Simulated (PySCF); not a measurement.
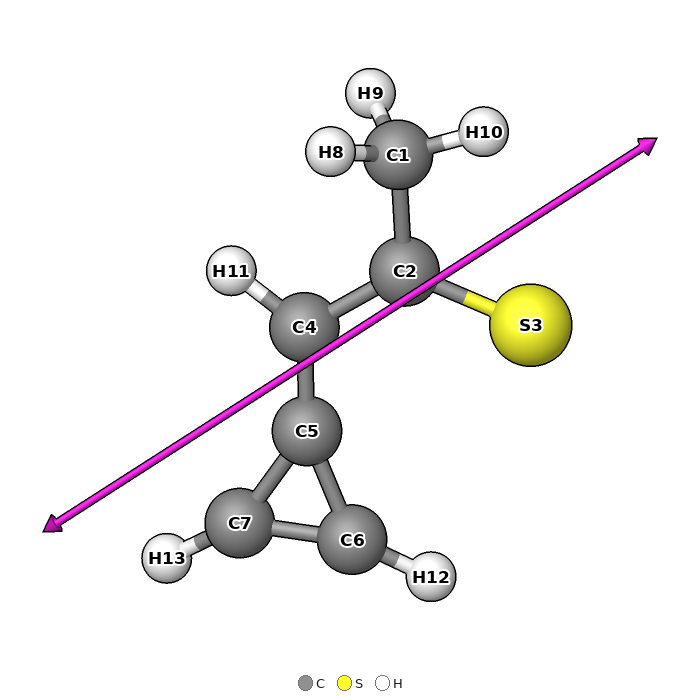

The double arrow shows the direction of the transition dipole to excited singlet state 4 (its length means nothing). Geometry: a distorted geometry made from a computed GFN2-xTB structure, not a minimum. Properties computed with TDDFT B3LYP/def2-SVPD, vertical, gas phase, core orbitals frozen in the response (PySCF 2.14.0).

### How is the transition polarised?

Nearly parallel to the C2–C4 bond.

### Give its energy, strength and character.

4.25 eV (292 nm), oscillator strength 0.26, mainly HOMO−1 → LUMO+1 (weight 0.73); transition dipole 4.01 D.

Timing: the TDDFT B3LYP/def2-SVPD run behind this (13 atoms in its input) took 29 s of wall time on one thread (processor not recorded).
